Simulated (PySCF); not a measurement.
Molecule: SiNH₅S, SMILES N[SiH2]S.

```xyz
8

N     -0.9882    -0.6470     0.3203
Si     0.1811     0.6040     0.1686
S      1.4424     0.2598    -1.5343
H     -1.3027    -0.9690     1.2271
H     -1.6408    -0.8707    -0.4211
H     -0.3290     1.9824    -0.1116
H      0.9193     0.6182     1.4661
H      1.7745    -0.9980    -1.1673
```

Simulated rotational absorption lines between 26 and 40 GHz at 5 K: rigid rotor with the equilibrium constants and dipole of one optimised conformer (PBE0-D3(BJ)/def2-SVP, PySCF), commonest isotopes; no centrifugal distortion, hyperfine structure, internal rotation or nuclear-spin weights; lines within 1 MHz of each other are summed. Lines of different type are drawn apart.

What are the rotational constants, and what kind of rotor is it?

Rotational constants A, B, C = 16.91, 3.794, 3.293 GHz; Ray's κ = −0.93, a near-prolate asymmetric top.

Which dipole components drive the lines?

|μa|, |μb|, |μc| = 2.21, 1.06, 0.43 D; a-type lines carry 84 % of the intensity in this range.

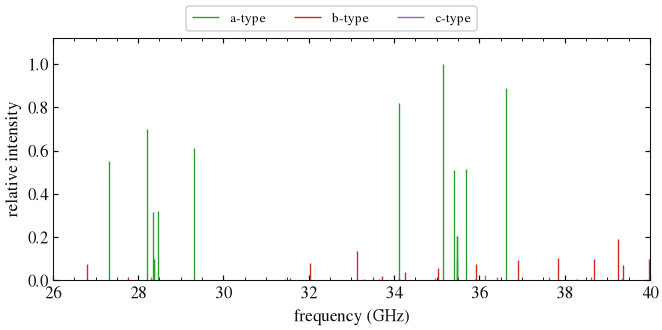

Caveats: coarse grid, loose stop and no frequency check, small forces are noise and the end may be a saddle.

The PBE0-D3(BJ)/def2-SVP geometry optimisation behind this (8 atoms in its input) took 28 s of wall time on one thread of Arm Neoverse N1, with a peak memory of 0.33 GiB. The host was shared, so the time is rough.
